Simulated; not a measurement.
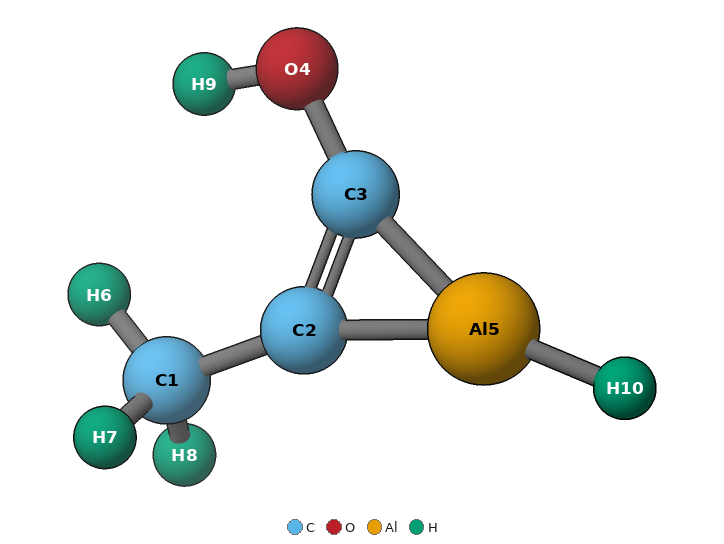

The atoms are numbered. The geometry was computed by an optimisation with PBE0-D4/def2-TZVP.

Give the bond lengths.

```json
{"bond": "C1–C2", "length (Å)": "1.489"}
{"bond": "C1–H6", "length (Å)": "1.097"}
{"bond": "C1–H7", "length (Å)": "1.094"}
{"bond": "C1–H8", "length (Å)": "1.093"}
{"bond": "C2–C3", "length (Å)": "1.377"}
{"bond": "C2–Al5", "length (Å)": "1.857"}
{"bond": "C3–O4", "length (Å)": "1.341"}
{"bond": "C3–Al5", "length (Å)": "1.852"}
{"bond": "O4–H9", "length (Å)": "0.967"}
{"bond": "Al5–H10", "length (Å)": "1.574"}
```

Time and hardware: the PBE0-D4/def2-TZVP relaxation behind this (10 atoms in its input) took 2.2 min of wall time on 2 threads of Arm Neoverse V1. The host was shared with other jobs. The program was a development build.
